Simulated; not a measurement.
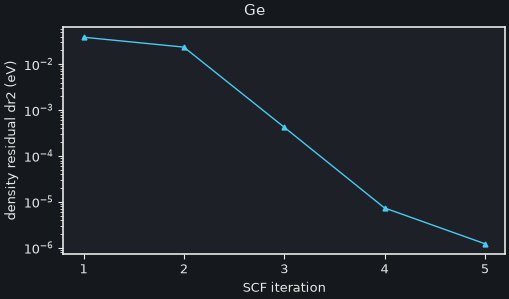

The plot shows the SCF iterations of a calculation: density residual dr2.

Ge (1 atom in the cell), run with an electronic-structure code.

```
crystal:
  lattice:
    - [2.8788862507, 0.0, 0.0]
    - [-1.4394431253, 2.4931886277, 0.0]
    - [0.0, 0.0, 2.693263559]
  atoms:
    - { symbol: Ge, position: [0.0, 0.0, 0.0] }
basis:
  ecutwfc: 420
  precision: f64
kpoints:
  mp_grid: { grid: [24, 24, 20] }
hamiltonian:
  xc: pbe
  pseudopotentials: { kind: paw_fr }
scf:
  occupations: { method: gaussian, width: 0.1 }
  eigensolver: { kind: davidson }
output:
  forces: true
  eigenvalues: true
  stress: true
magnetization:
  noncollinear: true
  spin_orbit: true
```

Launched with:
```bash
dft run input.yaml --threads 1 --pin off --max-ram 2560MiB --backend cpu --events-out ev --progress --plain --runs-dir out
```

### Did the calculation converge?

It did not finish: the time limit cut it off after 5 iterations. The residual is still falling at the last step (down to 1.2 × 10⁻⁶).

### Read the residual at the first and at the last step drawn.

It starts near 0.04 and ends near 10⁻⁶ eV.

Run time: the run behind this was stopped at its time limit after 55 s of wall time on one thread of Arm Neoverse V2, with a peak memory of 0.53 GiB. The host was shared, and the program was a development build.
